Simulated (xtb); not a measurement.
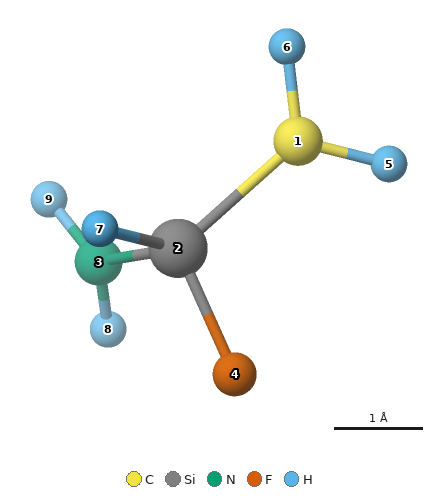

Fig. 1: The structure as given in the input (ball-and-stick view, seen at a tilt; atoms are numbered from 1 in the order of the input). Bond lengths as drawn: C–H 1.09 Å, C–Si 1.84 Å, F–Si 1.59 Å, H–N 1.01 Å, H–Si 1.44 Å and N–Si 1.73 Å.

CH5FNSi: calculation of the molecule and its ions

- system: CH5FNSi, multiplicity 2
- method: GFN1-xTB (xtb 6.7.1)

The geometry was optimised with GFN1-xTB.

Output
```
* xtb version 6.7.1
   ID    Z sym.   atoms
    1    6 C      1
    2   14 Si     2
    3    7 N      3
    4    9 F      4
    5    1 H      5-9

           -------------------------------------------------
          |                Calculation Setup                |
           -------------------------------------------------

          program call               : xtb mol.xyz --vipea --acc 0.1 -u 1 --gfn 1
          coordinate file            : mol.xyz
          omp threads                :                     1

           -------------------------------------------------
          |                 G F N 1 - x T B                 |
           -------------------------------------------------

      * Hamiltonian:
        H0-scaling (s, p, d)           1.850000    2.250000    2.000000
        zeta-weighting                 0.000000
      * Dispersion:
        s8                             2.400000
        a1                             0.630000
        a2                             5.000000
        s9                             0.000000
      * Repulsion:
        kExp                           1.500000
        rExp                           1.000000
      * Coulomb:
        alpha                          2.000000
        third order                    atomic
        anisotropic                    false
      * Halogen bond correction:
        rad-scale                      1.300000
        damping                        0.440000

          ...................................................
          :                      SETUP                      :
          :.................................................:
          :  # basis functions                  32          :
          :  # atomic orbitals                  31          :
          :  # shells                           19          :
          :  # electrons                        25          :
          :  # halogen bonds                     0          :
          :  max. iterations                   250          :
          :  Hamiltonian                  GFN1-xTB          :
          :  restarted?                      false          :
          :  GBSA solvation                  false          :
          :  PC potential                    false          :
          :  electronic temp.          300.0000000     K    :
          :  accuracy                    0.1000000          :
          :  -> integral cutoff          0.3500000E+02      :
          :  -> integral neglect         0.1000000E-08      :
          :  -> SCF convergence          0.1000000E-06 Eh   :
          :  -> wf. convergence          0.2000000E-05 e    :
          :  Broyden damping             0.4000000          :
          :  net charge                          0          :
          :  unpaired electrons                  1          :
          ...................................................

 iter      E             dE          RMSdq      gap      omega  full diag
   1    -15.1513351 -0.151513E+02  0.756E+00    5.65       0.0  T
   2    -15.1754657 -0.241306E-01  0.446E+00    5.61       1.0  T
   3    -15.1573050  0.181607E-01  0.183E+00    5.84       1.0  T
   4    -15.1817480 -0.244430E-01  0.281E-01    5.80       1.0  T
   5    -15.1823148 -0.566784E-03  0.459E-02    5.85       1.0  T
   6    -15.1823236 -0.879705E-05  0.216E-02    5.84       1.5  T
   7    -15.1823241 -0.506155E-06  0.123E-02    5.84       2.7  T
   8    -15.1823253 -0.118005E-05  0.378E-03    5.84       8.8  T
   9    -15.1823253 -0.688258E-07  0.468E-04    5.84      71.2  T
  10    -15.1823253  0.257970E-09  0.192E-04    5.84     173.3  T
  11    -15.1823253 -0.391603E-09  0.677E-05    5.84     492.2  T
  12    -15.1823253 -0.404690E-10  0.108E-05    5.84    3074.7  T
  13    -15.1823253 -0.109068E-11  0.135E-07    5.84  100000.0  T

   *** convergence criteria satisfied after 13 iterations ***

         #    Occupation            Energy/Eh            Energy/eV
      -------------------------------------------------------------
         1        2.0000           -0.8175876             -22.2477
       ...           ...                  ...                  ...
         7        2.0000           -0.5265633             -14.3285
         8        2.0000           -0.5121936             -13.9375
         9        2.0000           -0.5010905             -13.6354
        10        2.0000           -0.4743853             -12.9087
        11        2.0000           -0.4509544             -12.2711
        12        2.0000           -0.4132457             -11.2450
        13        1.0000           -0.3637191              -9.8973 (HOMO)
        14                         -0.1491623              -4.0589 (LUMO)
        15                         -0.1162041              -3.1621
        16                         -0.1069089              -2.9091
        17                         -0.0735777              -2.0022
        18                         -0.0546370              -1.4867
       ...                                ...                  ...
        31                          1.4163282              38.5403
      -------------------------------------------------------------
                  HL-Gap            0.2145568 Eh            5.8384 eV
             Fermi-level           -0.3224616 Eh           -8.7746 eV

 SCC (total)                   0 d,  0 h,  0 min,  0.017 sec
 SCC setup                      ...        0 min,  0.000 sec (  0.836%)
 Dispersion                     ...        0 min,  0.000 sec (  0.305%)
 classical contributions        ...        0 min,  0.000 sec (  0.127%)
 integral evaluation            ...        0 min,  0.003 sec ( 20.033%)
 iterations                     ...        0 min,  0.007 sec ( 40.223%)
 molecular gradient             ...        0 min,  0.006 sec ( 36.551%)
 printout                       ...        0 min,  0.000 sec (  1.777%)

         :::::::::::::::::::::::::::::::::::::::::::::::::::::
         ::                     SUMMARY                     ::
         :::::::::::::::::::::::::::::::::::::::::::::::::::::
         :: total energy             -15.057267167234 Eh    ::
         :: gradient norm              0.000044790232 Eh/a0 ::
         :: HOMO-LUMO gap              5.838387311594 eV    ::
         ::.................................................::
         :: SCC energy               -15.182325324487 Eh    ::
         :: -> electrostatic           0.030494057423 Eh    ::
         :: repulsion energy           0.127459097202 Eh    ::
         :: dispersion energy         -0.002400939949 Eh    ::
         :: halogen bond corr.         0.000000000000 Eh    ::
         :: add. restraining           0.000000000000 Eh    ::
         :: total charge              -0.000000000000 e     ::
         :::::::::::::::::::::::::::::::::::::::::::::::::::::

           -------------------------------------------------
          |        vertical delta SCC IP calculation        |
           -------------------------------------------------

 iter      E             dE          RMSdq      gap      omega  full diag
   1    -14.6241621 -0.146242E+02  0.269E+00    1.35       0.0  T
   2    -14.2717366  0.352425E+00  0.574E+00    0.83       1.0  T
   3    -14.6463398 -0.374603E+00  0.198E+00    1.19       1.0  T
   4    -14.6684412 -0.221014E-01  0.133E+00    0.91       1.0  T
   5    -14.6758768 -0.743559E-02  0.809E-01    0.57       1.0  T
   6    -14.6833306 -0.745380E-02  0.380E-01    0.69       1.0  T
   7    -14.6851425 -0.181189E-02  0.556E-02    0.66       1.0  T
   8    -14.6851118  0.306638E-04  0.709E-02    0.66       1.0  T
   9    -14.6851672 -0.554513E-04  0.123E-02    0.65       2.7  T
  10    -14.6851686 -0.133738E-05  0.396E-03    0.65       8.4  T
  11    -14.6851688 -0.195428E-06  0.430E-04    0.65      77.4  T
  12    -14.6851688 -0.248063E-08  0.176E-04    0.65     189.2  T
  13    -14.6851688 -0.252399E-09  0.107E-04    0.65     310.9  T
  14    -14.6851688 -0.124382E-09  0.368E-05    0.65     906.6  T
  15    -14.6851688 -0.148983E-10  0.996E-06    0.65    3346.6  T
  16    -14.6851688 -0.130917E-11  0.739E-07    0.65   45077.3  T
     SCC iter.                  ...        0 min,  0.006 sec
     gradient                   ...        0 min,  0.006 sec
------------------------------------------------------------------------
empirical IP shift (eV):    4.8455
delta SCC IP (eV):    8.6828
------------------------------------------------------------------------
           -------------------------------------------------
          |        vertical delta SCC EA calculation        |
           -------------------------------------------------

 iter      E             dE          RMSdq      gap      omega  full diag
   1    -15.3328885 -0.153329E+02  0.503E+00    7.11       0.0  T
   2    -15.4040029 -0.711144E-01  0.204E+00    4.79       1.0  T
   3    -15.4102583 -0.625537E-02  0.126E+00    4.47       1.0  T
   4    -15.4103375 -0.792381E-04  0.593E-01    4.20       1.0  T
   5    -15.4114081 -0.107058E-02  0.186E-01    4.27       1.0  T
   6    -15.4114278 -0.196850E-04  0.349E-02    4.31       1.0  T
   7    -15.4114291 -0.130235E-05  0.440E-03    4.32       7.6  T
   8    -15.4114292 -0.144449E-06  0.112E-03    4.31      29.7  T
   9    -15.4114292 -0.696175E-08  0.271E-04    4.31     123.1  T
  10    -15.4114292 -0.565478E-09  0.565E-05    4.31     590.4  T
  11    -15.4114292 -0.116778E-10  0.330E-05    4.31    1008.7  T
  12    -15.4114292 -0.100009E-10  0.210E-06    4.31   15908.0  T
  13    -15.4114292  0.213163E-13  0.108E-06    4.31   30894.2  T
     SCC iter.                  ...        0 min,  0.004 sec
     gradient                   ...        0 min,  0.006 sec
------------------------------------------------------------------------
empirical EA shift (eV):    4.8455
delta SCC EA (eV):    1.3887
------------------------------------------------------------------------
           -------------------------------------------------
          |                Property Printout                |
           -------------------------------------------------

    * Orbital Energies and Occupations

         #    Occupation            Energy/Eh            Energy/eV
      -------------------------------------------------------------
         1        2.0000           -0.6062443             -16.4967
         2        2.0000           -0.5345601             -14.5461
         3        2.0000           -0.3623342              -9.8596
         4        2.0000           -0.3475967              -9.4586
         5        2.0000           -0.3276777              -8.9166
         6        2.0000           -0.3204847              -8.7208
         7        2.0000           -0.3189340              -8.6786
         8        2.0000           -0.3023309              -8.2268
         9        2.0000           -0.2656276              -7.2281
        10        2.0000           -0.2414340              -6.5698
        11        2.0000           -0.2234136              -6.0794
        12        2.0000           -0.1868490              -5.0844
        13        2.0000           -0.0970278              -2.6403 (HOMO)
        14                          0.0614910               1.6733 (LUMO)
        15                          0.0775699               2.1108
        16                          0.1339705               3.6455
        17                          0.1402122               3.8154
        18                          0.1551351               4.2214
        19                          0.1595228               4.3408
        20                          0.1949761               5.3056
        21                          0.2275658               6.1924
        22                          0.3591655               9.7734
        23                          0.3783620              10.2958
        24                          0.4084386              11.1142
       ...                                ...                  ...
        31                          1.6358621              44.5141
      -------------------------------------------------------------
                  HL-Gap            0.1585188 Eh            4.3135 eV
             Fermi-level           -0.0177684 Eh           -0.4835 eV

  Mulliken/CM5 charges         n(s)   n(p)   n(d)
     1C    -0.55007 -0.60699   0.974  3.576  0.000
     2Si    0.23514  0.09780   1.024  1.762  0.979
     3N    -0.52739 -0.94272   1.416  4.111  0.000
     4F    -0.30223 -0.28038   1.776  5.526  0.000
     5H    -0.01209  0.04173   1.012  0.000  0.000
     6H    -0.02437  0.02922   1.024  0.000  0.000
     7H    -0.12470 -0.03022   1.125  0.000  0.000
     8H     0.15757  0.35079   0.842  0.000  0.000
     9H     0.14814  0.34076   0.852  0.000  0.000

Wiberg/Mayer (AO) data.
largest (>0.10) Wiberg bond orders for each atom

 ---------------------------------------------------------------------------
     #   Z sym  total        # sym  WBO       # sym  WBO       # sym  WBO
 ---------------------------------------------------------------------------
     1   6 C    3.616 --     2 Si   1.604     6 H    0.958     5 H    0.951
     2  14 Si   4.967 --     1 C    1.604     4 F    1.162     3 N    1.131
                             7 H    0.943
     3   7 N    3.092 --     2 Si   1.131     9 H    0.949     8 H    0.944
     4   9 F    1.208 --     2 Si   1.162
     5   1 H    1.005 --     1 C    0.951
     6   1 H    1.005 --     1 C    0.958
     7   1 H    0.990 --     2 Si   0.943
     8   1 H    0.982 --     3 N    0.944
     9   1 H    0.991 --     3 N    0.949
 ---------------------------------------------------------------------------

Topologies differ in total number of bonds
Writing topology from bond orders to xtbtopo.mol

 dipole moment from electron density (au)
     X       Y       Z
   0.1669  -1.3200   1.7079  total (Debye):    5.503

           -------------------------------------------------
          | TOTAL ENERGY              -15.286371091359 Eh   |
          | GRADIENT NORM               0.081325791582 Eh/α |
          | HOMO-LUMO GAP               4.313517464364 eV   |
           -------------------------------------------------

------------------------------------------------------------------------
------------------------------------------------------------------------
 total:
 *  cpu-time:     0 d,  0 h,  0 min,  0.056 sec
 * ratio c/w:     0.951 speedup
 SCF:
 *  cpu-time:     0 d,  0 h,  0 min,  0.045 sec
 * ratio c/w:     0.944 speedup
```

Standard error
```
normal termination of xtb
```

This output came from the following input.

The input (mol.xyz)
```
9

C     -0.673982     1.254775    -0.625948
Si     0.552688    -0.078029    -0.299128
N      0.126813    -1.068121     1.054095
F      0.524442    -1.081975    -1.528959
H     -1.456114     1.194453    -1.376674
H     -0.780986     2.159543    -0.036471
H      1.909415     0.388707    -0.160199
H     -0.266032    -1.990738     0.957806
H      0.063757    -0.778626     2.015498
```

Launch command:
```bash
xtb mol.xyz --vipea --acc 0.1 -u 1 --gfn 1 > out.txt 2> xtb.err
```

Results in brief

```tsv
quantity	value
outcome	converged
electrons treated	25
total energy	−15.057267 hartree
dispersion energy	−0.002401 hartree
basis functions	32
hardware	1 thread of Intel Xeon @ 2.50GHz (Skylake/Cascade Lake), 189 GiB of memory available, shared host
peak memory	0.073 GiB
```

Remarks

Settings chosen away from the usual ones: method = gfn1-xtb; task = vipea; x = {"accuracy": 0.1}; geo = {"prev": "A"}. The record of the run, not the program, notes: no spin polarisation: high-spin states lie too high.
